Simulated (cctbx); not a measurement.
# What bonding does to the structure factors of HfCo

HfCo in the cubic space group Pm3̄m, a = 3.151 Å. Static structure factors of the conventional cell, from a density by PBE in GPAW (a 450 eV cutoff and 7 × 7 × 7 k-points), are set against those of free spherical atoms at the same places. The geometry is the one relaxed with PBE. The run is spin-polarised and started ferromagnetic. The right panel gives the relative changes of the structure factors for X-rays and for electrons, without the weakest reflections.

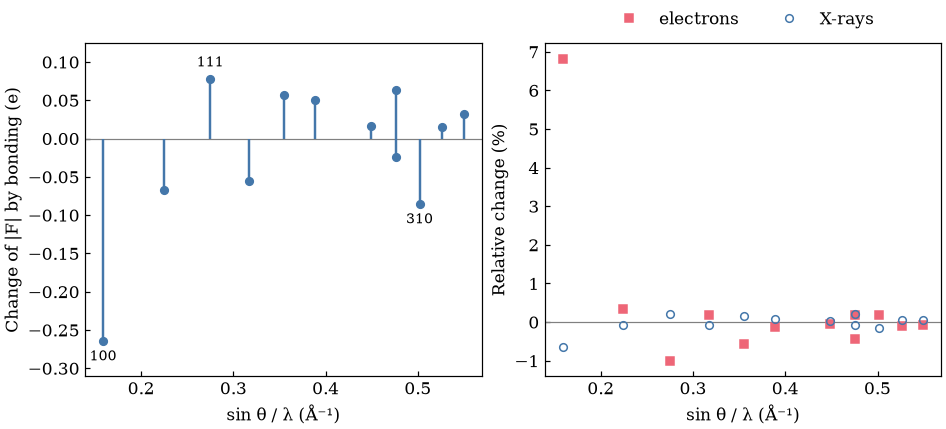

Among the reflections shown the largest change is on 100: |F| goes from 41.12 to 40.86 e, a change of −0.6 %. Past 0.35 Å⁻¹ no reflection shown changes by more than 0.09 e. The outer electrons, which bonding moves, are spread out in space, so they scatter to low angles; the compact cores rule the rest. Electrons feel the nuclei and the electrons together, and at low angles the two nearly cancel, so the same change of density weighs more: for electrons the structure factor of 100 changes by 6.8 %, for X-rays by −0.6 %.

| reflection | d (Å) | free atoms (e) | crystal (e) | change (e) |
| --- | --- | --- | --- | --- |
| 100 | 3.151 | 41.12 | 40.86 | −0.264 |
| 110 | 2.228 | 79.23 | 79.16 | −0.067 |
| 111 | 1.819 | 37.22 | 37.30 | 0.078 |
| 200 | 1.575 | 69.87 | 69.82 | −0.056 |
| 210 | 1.409 | 34.47 | 34.52 | 0.057 |
| 211 | 1.286 | 63.27 | 63.32 | 0.051 |
| 220 | 1.114 | 58.22 | 58.23 | 0.016 |
| 221 | 1.050 | 30.60 | 30.57 | −0.024 |

The run says nothing on whether this crystal structure is the stable one.

Values given without a source come from calculations.

Measured cost of this study's runs, whether or not they are used above (HfCo), on shared hosts:

| program | run | level | atoms | k-mesh | cutoff | hardware | wall time |
| --- | --- | --- | --- | --- | --- | --- | --- |
| GPAW | SCF and density | PBE, spin-polarised | 2 | 7×7×7 | 450 eV | 4 MPI ranks of Arm Neoverse V1 | 8.4 s |
| cctbx | structure factors | – | – | – | – | 1 thread of Arm Neoverse V1 | 0.28 s |

Each time is that of one step. Some steps read the files of earlier runs, which need not all be listed here.
